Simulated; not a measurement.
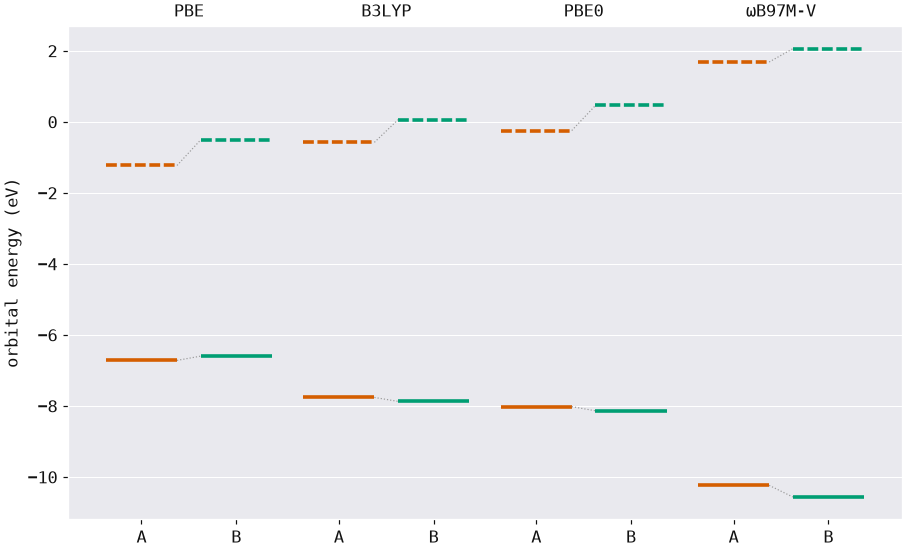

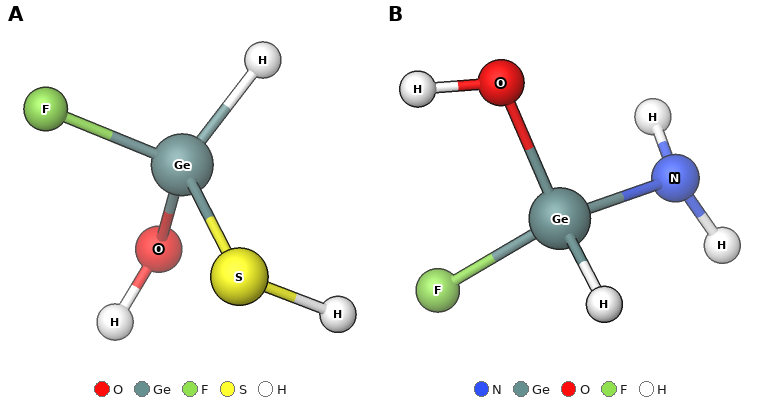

One change: A, GeH₃SOF (SMILES [OH][Ge@@H]([F])[SH]), becomes B, GeNH₄OF (SMILES [NH2][Ge@@H]([OH])[F]). SH on Ge is replaced by NH₂. HOMO (solid) and LUMO (dashed) computed in def2-TZVPP at PBE0-D4/def2-TZVP geometries, both minima by their frequencies, gas phase. Empty levels above zero depend strongly on the basis.

Q: What does the change do to HOMO and LUMO?

A: PBE: the HOMO rises by 0.12 eV, the LUMO rises by 0.72 eV, and the separation goes from 5.49 to 6.09 eV. B3LYP: the HOMO falls by 0.11 eV, the LUMO rises by 0.64 eV, and the separation goes from 7.18 to 7.93 eV. PBE0: the HOMO falls by 0.12 eV, the LUMO rises by 0.71 eV, and the separation goes from 7.77 to 8.60 eV. ωB97M-V: the HOMO falls by 0.33 eV, the LUMO rises by 0.38 eV, and the separation goes from 11.92 to 12.62 eV.

Q: Do the functionals agree on the effect?

A: Not on every direction; the HOMO shift lies between −0.33 and 0.12 eV and the LUMO shift between 0.38 and 0.72 eV, while the separations themselves differ by up to 6.5 eV between functionals.
